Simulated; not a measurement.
## Electronic structure of Cl2Si (SMILES Cl[Si]Cl) in real space

```
atom    x (Å)    y (Å)    z (Å)
  Cl   0.3170   1.7972   0.3651
  Si  -0.7107   0.0301  -0.4382
  Cl   0.3874  -1.8009   0.0494
```

Geometry: a frame of the PBE0-D4/def2-SVP trajectory; not at a stationary point (largest force 1.6 eV/Å).

Level of theory: RKS PBE0-D4/def2-TZVPP.

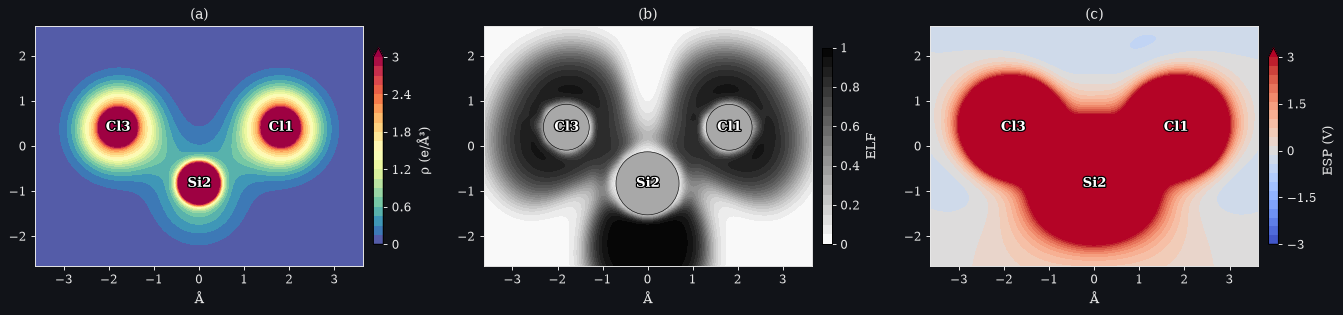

Figure 1. (a) total electron density; (b) electron localisation function; (c) electrostatic potential on the molecular plane. Grey discs cover the atomic cores in the ELF map.

Interpret the plot.

Atoms in the plane: Cl and Si. Si–Cl (2.19 Å): ρ is about 0.71 e/Å³ halfway, with its minimum of 0.56 e/Å³ about 0.8 Å from Si; the ELF peaks at about 0.85 between the atoms (a shared but strongly polarised pair). The ELF also peaks beside Si2, Cl3 and Cl1, away from the bonds: lone-pair regions. In this plane, outside the dense part of the molecule, the potential is most negative (−0.4 V) near Cl1 and Cl3.

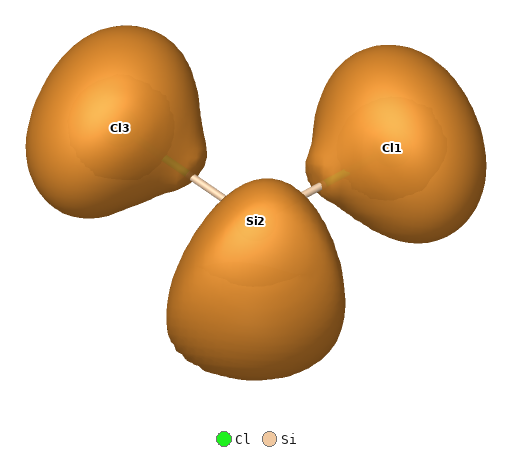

Figure 2. Isosurface of the electron localisation function at 0.75 (orange), seen at a tilt. Only the valence region is drawn (cores and ρ < 0.01 e/Å³ removed).

Identify the bonds, lone pairs and shells in this picture.

The surface consists of two regions on Cl in which the atom's valence shell and bonds are merged and one lobe on Si, pointing away from the bonds (lone pairs).

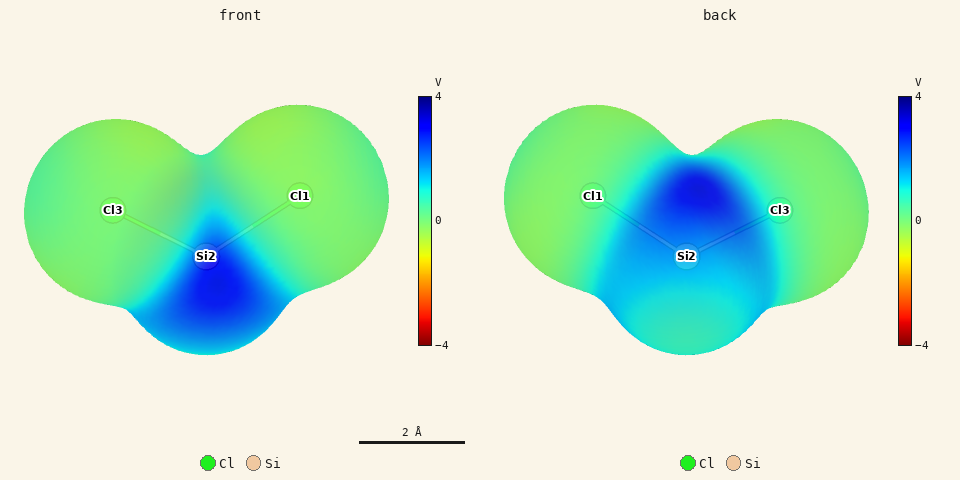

Figure 3. The molecular electrostatic potential painted on the density surface at 0.004 e/bohr³, seen from the front and from behind; red is negative and blue positive.

Where is the surface potential most negative and most positive?

The most negative region (about −0.4 V) lies over Cl1 and Cl3, the most positive (about +3.1 V) over Si2. Cl1 shows a σ-hole: about +0.3 V at the tip opposite its bond, against about −0.2 V on its flanks. Cl3 shows a σ-hole: about +0.3 V at the tip opposite its bond, against about −0.1 V on its flanks.

The run behind this (3 atoms in its input) took 1.8 s of wall time on 2 threads of Arm Neoverse V1. The command was `dft run in.yaml --threads 2 --pin off --events-out ev --progress --plain --max-ram 3481MiB`. The host was shared, and the program was a development build.
